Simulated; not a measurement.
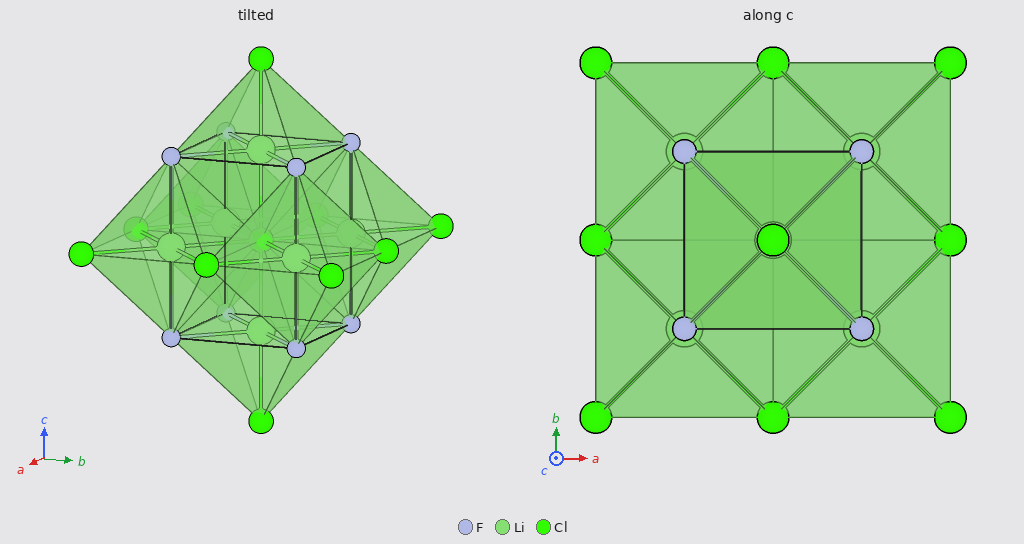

An orthographic polyhedral view of the structure, slightly off an axis and along the c axis. The conventional unit cell is outlined; an atom on or near a face, edge or corner is repeated at each equivalent position. Some atoms of the next cells are drawn as well.

Li$_{2}$ClF, space group P4/mmm (No. 123), a = 3.343 Å, b = 3.343 Å, c = 4.525 Å, α = 90.00°, β = 90.00°, γ = 90.00°. It goes back to a structure type filled with these elements by a generator (whether the compound takes this form wasn't checked). The cell was then strained or its atoms displaced on purpose. It went into a calculation with the program.

This one geometry was computed with an electronic-structure code (DFT, plane waves, PAW) at three levels of theory: HSE06, PBE and r2SCAN. It was relaxed with r2SCAN and then strained.

> How does the band gap change with the level of theory?

PBE: a gap of 6.62 eV, direct; r2SCAN: a gap of 7.34 eV, direct; HSE06: a gap of 8.09 eV, direct.

> Collect the results in a table.

| level | cutoff (eV) | k-mesh of the run's cell | gap (eV) | pressure (GPa) |
| --- | --- | --- | --- | --- |
| HSE06 | 420 | 6×6×4 | 8.09 | 1.1 |
| PBE | 420 | 8×8×6 | 6.62 | 2.3 |
| r2SCAN | 500 | 8×8×6 | 7.34 | 0.8 |

Gaps are taken on the k-mesh, the band path or extra points of each run.

Wall time of the runs with 4 atoms in the input: PBE single point, 2.3 s; r2SCAN single point, 4.7 s; HSE06 single point, 74 s. They ran on 4 threads (processor not recorded). Launch command: `dft run input.yaml --threads 4 --pin off --max-ram 3686MiB --backend cpu --events-out ev --progress --plain --runs-dir out`. This isn't a like-for-like benchmark. The program was a development build.
